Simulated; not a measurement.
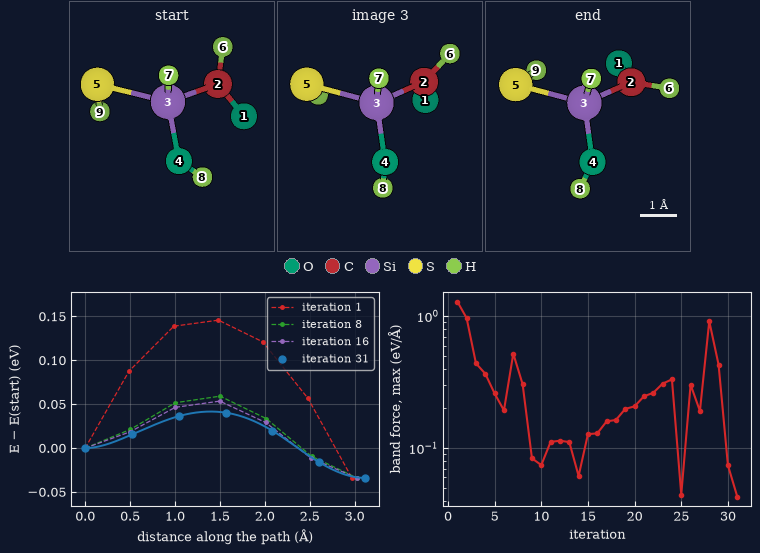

NEB run on CH₄O₂SSi. Images are numbered from 0 (start) to 6 (end). The plot follows the band through its iterations. A ball-and-stick model, seen at a tilt.

These are results of RKS CAM-B3LYP-D4/6-31G, not measurements.

Input
```yaml
crystal:
  periodic: [false, false, false]
  atoms:
    - { symbol: O, position_ang: [-2.056564, 0.264583, -0.366381] }
    - { symbol: C, position_ang: [-0.976011, 0.847332, -0.518878] }
    - { symbol: Si, position_ang: [0.640353, -0.208882, -0.363326] }
    - { symbol: O, position_ang: [0.01295, -1.781731, -0.167149] }
    - { symbol: S, position_ang: [1.855446, 0.54717, 1.326133] }
    - { symbol: H, position_ang: [-0.945733, 1.932294, -0.70677] }
    - { symbol: H, position_ang: [1.553873, -0.13074, -1.532608] }
    - { symbol: H, position_ang: [-0.94345, -1.900961, -0.029783] }
    - { symbol: H, position_ang: [0.947735, 0.384534, 2.341762] }
basis:
  gaussian: { orbitals: "6-31G" }
hamiltonian:
  xc: cam_b3lyp
  dispersion: d4
neb:
  order_check: false
  images: 5
  f_tol: 0.05
  max_iterations: 60
  initial_path: idpp
  max_displacement: 0.5
  optimiser: lbfgs
  final_atoms:
    - { symbol: O, position_ang: [-1.1117356, 1.70986195, 0.60310892] }
    - { symbol: C, position_ang: [-0.90122773, 0.98150594, -0.37107037] }
    - { symbol: Si, position_ang: [0.57187011, -0.28798301, -0.38699169] }
    - { symbol: O, position_ang: [-0.029762, -1.85498118, -0.69802329] }
    - { symbol: S, position_ang: [1.48739446, -0.0095435, 1.60289251] }
    - { symbol: H, position_ang: [-1.56449455, 1.03173056, -1.25126601] }
    - { symbol: H, position_ang: [1.51749846, -0.02639285, -1.50239959] }
    - { symbol: H, position_ang: [-0.40550137, -2.46697087, -0.0498614] }
    - { symbol: H, position_ang: [0.52455721, 0.87637195, 2.03661092] }
```

Run as
```bash
dft run input.yaml --threads 1 --pin off --max-ram 2048MiB --backend cpu --events-out ev --progress --plain --runs-dir out
```

**Did the band converge, and can the barrier be trusted?**

The run is converged, with reservations. The band converged in 31 iterations. The largest component of the band force went from 1.3 to 0.043 eV/Å. The climbing image converged on the top of the path. Its curvatures weren't checked. The step length is far from the usual. The first iteration put the highest image at 0.146 eV. Forward barrier 0.040 eV, backward barrier 0.074 eV, with image 3 at the top; the reaction energy is −0.034 eV.

The run took roughly 10 core-minutes on a shared host.
